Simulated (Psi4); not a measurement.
## Single-point calculation of GeH₂ClO

System: GeH₂ClO, multiplicity 2.
Method: HF/aug-cc-pVDZ, UHF (Psi4 1.11).

The geometry comes from this level: PBE0-D4/def2-TZVP.

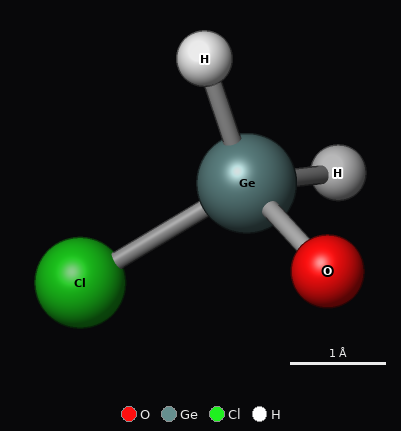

*The input geometry (ball-and-stick view, seen at a tilt). Sticks mark near contacts.*

Bond lengths as drawn: Cl–Ge 2.14 Å, Ge–H 1.53 Å and Ge–O 1.78 Å.

**The input (input.in)**
```
memory 1600 mb

molecule m {
  0 2
  O     -0.272400    -0.591800     1.625500
  Ge     0.123700    -0.081200    -0.034500
  Cl    -1.347100     1.290100    -0.778900
  H      0.081000    -1.343800    -0.899000
  H      1.464600     0.653000     0.045400
  symmetry c1
}

set basis aug-cc-pVDZ
set reference uhf
set puream true
set scf_type pk
set maxiter 100

energy("hf")
```

Launched with:
```bash
psi4 input.in input.out -n 1
```

**What the program printed**
```
Psi4 1.11 release

   => Loading Basis Set <=

    Name: AUG-CC-PVDZ
    Role: ORBITAL
    Keyword: BASIS

         ---------------------------------------------------------
                                   SCF
                              UHF Reference
                        1 Threads,   1525 MiB Core
         ---------------------------------------------------------

  ==> Geometry <==

    Molecular point group: c1
    Full point group: C1

    Geometry (in Angstrom), charge = 0, multiplicity = 2:

       Center              X                  Y                   Z               Mass
    ------------   -----------------  -----------------  -----------------  -----------------
         O            0.048810567142    -0.819922816743     1.662127611679    15.994914619570
         GE           0.444910567142    -0.309322816743     0.002127611679    73.921177761000
         CL          -1.025889432858     1.061977183257    -0.742272388321    34.968852682000
         H            0.402210567142    -1.571922816743    -0.862372388321     1.007825032230
         H            1.785810567142     0.424877183257     0.082027611679     1.007825032230

  Running in c1 symmetry.

  Rotational constants: A =      0.47524  B =      0.11472  C =      0.09601 [cm^-1]
  Rotational constants: A =  14247.46904  B =   3439.12160  C =   2878.42385 [MHz]
  Nuclear repulsion =  264.047620248749411

  Charge       = 0
  Multiplicity = 2
  Electrons    = 59
  Nalpha       = 30
  Nbeta        = 29

  ==> Algorithm <==

  SCF Algorithm Type is PK.
  DIIS enabled.
  MOM disabled.
  Fractional occupation disabled.
  Guess Type is SAD.
  Energy threshold   = 1.00e-06
  Density threshold  = 1.00e-06
  Integral threshold = 1.00e-12

  ==> Primary Basis <==

  Basis Set: AUG-CC-PVDZ
    Blend: AUG-CC-PVDZ
    Number of shells: 44
    Number of basis functions: 104
    Number of Cartesian functions: 111
    Spherical Harmonics?: true
    Max angular momentum: 2

  ==> Integral Setup <==

  Using in-core PK algorithm.
   Calculation information:
      Number of atoms:                   5
      Number of AO shells:              44
      Number of primitives:            185
      Number of atomic orbitals:       111
      Number of basis functions:       104

      Integral cutoff                 1.00e-12
      Number of threads:                 1

  Performing in-core PK
  Using 29817060 doubles for integral storage.
  We computed 488399 shell quartets total.
  Whereas there are 490545 unique shell quartets.

  ==> DiskJK: Disk-Based J/K Matrices <==

    J tasked:                  Yes
    K tasked:                  Yes
    wK tasked:                  No
    Memory [MiB]:             1144
    Schwarz Cutoff:          1E-12

  Minimum eigenvalue in the overlap matrix is 9.8872038744E-04.
  Reciprocal condition number of the overlap matrix is 1.3871663112E-04.
    Using symmetric orthogonalization.

  ==> Pre-Iterations <==

  SCF Guess: Superposition of Atomic Densities via on-the-fly atomic UHF (no occupation information).

   -------------------------
    Irrep   Nso     Nmo
   -------------------------
     A        104     104
   -------------------------
    Total     104     104
   -------------------------

  ==> Iterations <==

                        Total Energy        Delta E     RMS |[F,P]|

   @UHF iter SAD: -2606.18860889385905   -2.60619e+03   0.00000e+00
   @UHF iter   1: -2610.07790277136883   -3.88929e+00   1.16275e-02 DIIS/ADIIS
   @UHF iter   2: -2610.59837836053657   -5.20476e-01   7.03690e-03 DIIS/ADIIS
   @UHF iter   3: -2610.83859333266628   -2.40215e-01   1.90075e-03 DIIS/ADIIS
   @UHF iter   4: -2610.87710615662400   -3.85128e-02   8.84728e-04 DIIS/ADIIS
   @UHF iter   5: -2610.88923274447461   -1.21266e-02   2.93549e-04 DIIS/ADIIS
   @UHF iter   6: -2610.89072967400944   -1.49693e-03   9.04411e-05 DIIS
   @UHF iter   7: -2610.89088600629884   -1.56332e-04   4.88444e-05 DIIS
   @UHF iter   8: -2610.89093579813789   -4.97918e-05   1.99521e-05 DIIS
   @UHF iter   9: -2610.89094632655542   -1.05284e-05   6.92574e-06 DIIS
   @UHF iter  10: -2610.89094753922973   -1.21267e-06   2.33324e-06 DIIS
   @UHF iter  11: -2610.89094766489598   -1.25666e-07   9.32306e-07 DIIS
  Energy and wave function converged.

  ==> Post-Iterations <==

   @Spin Contamination Metric:   8.628444890E-03
   @S^2 Expected:                7.500000000E-01
   @S^2 Observed:                7.586284449E-01
   @S   Expected:                5.000000000E-01
   @S   Observed:                5.000000000E-01

    Orbital Energies [Eh]
    ---------------------

    Alpha Occupied:

       1A   -405.359645     2A   -104.834595     3A    -52.259416
       4A    -46.348822     5A    -46.348403     6A    -46.348034
       7A    -20.644784     8A    -10.562107     9A     -8.029261
      10A     -8.026644    11A     -8.026628    12A     -7.281082
      13A     -5.257594    14A     -5.256271    15A     -5.254711
      16A     -1.731267    17A     -1.727239    18A     -1.723205
      19A     -1.720601    20A     -1.720297    21A     -1.362752
      22A     -1.096535    23A     -0.749198    24A     -0.669768
      25A     -0.585446    26A     -0.580032    27A     -0.533036
      28A     -0.506484    29A     -0.471411    30A     -0.458709

    Alpha Virtual:

      31A      0.039410    32A      0.049010    33A      0.050220
      34A      0.054601    35A      0.087448    36A      0.107037
      37A      0.135521    38A      0.138948    39A      0.144291
      40A      0.163104    41A      0.167197    42A      0.183183
      43A      0.206127    44A      0.230492    45A      0.235910
      46A      0.254748    47A      0.257504    48A      0.289872
      49A      0.306448    50A      0.327874    51A      0.341296
      52A      0.342388    53A      0.362967    54A      0.399258
      55A      0.411856    56A      0.430570    57A      0.496484
      58A      0.517762    59A      0.526695    60A      0.546323
      61A      0.555141    62A      0.574405    63A      0.583862
      64A      0.609625    65A      0.670071    66A      0.685246
      67A      0.729022    68A      0.765930    69A      0.802418
      70A      0.821146    71A      0.957126    72A      0.960176
      73A      0.978850    74A      1.009642    75A      1.032679
      76A      1.069977    77A      1.108315    78A      1.141113
      79A      1.167255    80A      1.212119    81A      1.237916
      82A      1.299434    83A      1.322735    84A      1.415448
      85A      1.448987    86A      1.476844    87A      1.489903
      88A      1.522258    89A      1.524209    90A      1.527650
      91A      1.717027    92A      1.748449    93A      1.850199
      94A      1.914676    95A      1.995921    96A      2.021536
      97A      2.134006    98A      2.285233    99A      2.505175
     100A      3.543624   101A      3.551051   102A      3.629660
     103A      3.677583   104A      3.695824

    Beta Occupied:

       1A   -405.359920     2A   -104.834725     3A    -52.259483
       4A    -46.348929     5A    -46.348563     6A    -46.348041
       7A    -20.604647     8A    -10.562251     9A     -8.029593
      10A     -8.026846    11A     -8.026749    12A     -7.281544
      13A     -5.257950    14A     -5.256828    15A     -5.254769
      16A     -1.730287    17A     -1.727625    18A     -1.722698
      19A     -1.720544    20A     -1.719566    21A     -1.202975
      22A     -1.095942    23A     -0.737375    24A     -0.555218
      25A     -0.545319    26A     -0.542849    27A     -0.484513
      28A     -0.467640    29A     -0.459212

    Beta Virtual:

      30A      0.039622    31A      0.040180    32A      0.049575
      33A      0.050874    34A      0.059659    35A      0.095669
      36A      0.107881    37A      0.137335    38A      0.139096
      39A      0.144703    40A      0.167579    41A      0.168959
      42A      0.189567    43A      0.212250    44A      0.232548
      45A      0.257395    46A      0.257639    47A      0.291015
      48A      0.296363    49A      0.306338    50A      0.329870
      51A      0.344947    52A      0.353297    53A      0.364079
      54A      0.404907    55A      0.414672    56A      0.434217
      57A      0.498977    58A      0.518804    59A      0.527461
      60A      0.546680    61A      0.555584    62A      0.583316
      63A      0.584757    64A      0.611654    65A      0.677100
      66A      0.684719    67A      0.733204    68A      0.768038
      69A      0.813459    70A      0.820871    71A      0.959929
      72A      0.966226    73A      0.985030    74A      1.021233
      75A      1.036911    76A      1.096188    77A      1.128843
      78A      1.142458    79A      1.214084    80A      1.217691
      81A      1.244028    82A      1.308305    83A      1.335146
      84A      1.444616    85A      1.449232    86A      1.502094
      87A      1.521386    88A      1.524697    89A      1.531281
      90A      1.588203    91A      1.721143    92A      1.772702
      93A      1.853829    94A      1.919366    95A      1.998489
      96A      2.026489    97A      2.136453    98A      2.290242
      99A      2.541098   100A      3.643303   101A      3.648046
     102A      3.712948   103A      3.721832   104A      3.723945

    Final Occupation by Irrep:
              A
    DOCC [    29 ]
    SOCC [     1 ]
    NA   [    30 ]
    NB   [    29 ]

  @UHF Final Energy: -2610.89094766489598

   => Energetics <=

    Nuclear Repulsion Energy =            264.0476202487494106
    One-Electron Energy =               -4159.8906235387903507
    Two-Electron Energy =                1284.9520556251447942
    Total Energy =                      -2610.8909476648959753

  UHF NO Occupations:
  HONO-2 :   28  A 1.9989254
  HONO-1 :   29  A 1.9979761
  HONO-0 :   30  A 1.0000000
  LUNO+0 :   31  A 0.0020239
  LUNO+1 :   32  A 0.0010746
  LUNO+2 :   33  A 0.0008004
  LUNO+3 :   34  A 0.0003713

Computation Completed

Properties will be evaluated at   0.000000,   0.000000,   0.000000 [a0]

Properties computed using the SCF density matrix

 Multipole Moments:

 ------------------------------------------------------------------------------------
     Multipole            Electronic (a.u.)      Nuclear  (a.u.)        Total (a.u.)
 ------------------------------------------------------------------------------------

 L = 1.  Multiply by 2.5417464519 to convert [e a0] to [Debye]
 Dipole X            :          1.8928435           -1.1800896            0.7127539
 Dipole Y            :         -1.1162465            0.8482108           -0.2680358
 Dipole Z            :         -0.4137670           -0.0640067           -0.4777738
 Magnitude           :                                                    0.8989600

 ------------------------------------------------------------------------------------

	total time  =         16 seconds =       0.27 minutes

    Psi4 run time: 0:00:16.75
```

**Results in brief**

| quantity | value |
| --- | --- |
| outcome | converged |
| total energy | −2610.890948 hartree |
| basis functions | 104 |
| ⟨S²⟩ | 0.759 |
| dipole moment | 2.28 D |
| hardware | 1 thread of Intel Xeon @ 2.60GHz (Ice Lake), 24 GiB of memory available, shared host |
| wall time | 18 s |
| peak memory | 0.61 GiB |
